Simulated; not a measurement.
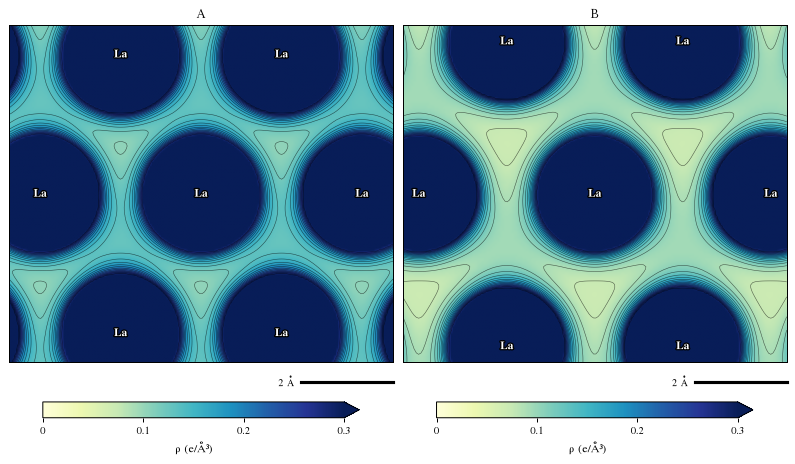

La. The valence pseudo-density of two cells that differ in size and shape, on the (001) plane of each (indices in the axes of the calculation cell), at one length scale and on one colour scale; one has 32.1 and the other 40.2 Å³ an atom.

Theory: DFT PBEsol, scalar-relativistic, plane waves, PAW.

The larger cell:

```yaml
crystal:
  lattice:
    - [3.84430, 0.00000, 0.00000]
    - [-1.92215, 3.32926, 0.00000]
    - [0.00000, 0.00000, 12.55400]
  atoms:
    - { symbol: La, position: [0.00000, 0.00000, 0.00000] }
    - { symbol: La, position: [0.00000, 0.00000, 0.50000] }
    - { symbol: La, position: [0.33333, 0.66667, 0.25000] }
    - { symbol: La, position: [0.66667, 0.33333, 0.75000] }
```

The smaller cell: a = 3.515 Å, b = 3.515 Å, c = 11.992 Å, α = 90.00°, β = 90.00°, γ = 120.00°.

### Which is the denser cell? Describe the effect of the change.

Panel A is the smaller cell, by 20 % in volume. From the larger cell to the smaller, La–La goes from 3.84 to 3.51 Å, and the density at its midpoint from 0.09 to 0.13 e/Å³; the pressure goes from −3.6 to 1.9 GPa.

Of two timed runs behind this (PBEsol single point; inputs of 4 atoms), the shorter needed 6.2 s of wall time and the longer 6.6 s, on 4 threads of Intel Xeon at 2.7 GHz. Launch command: `dft run input.yaml --threads 4 --pin off --max-ram 10240MiB --backend cpu --events-out ev --progress --plain --runs-dir out`. The hosts were shared with other jobs. The program was a development build.
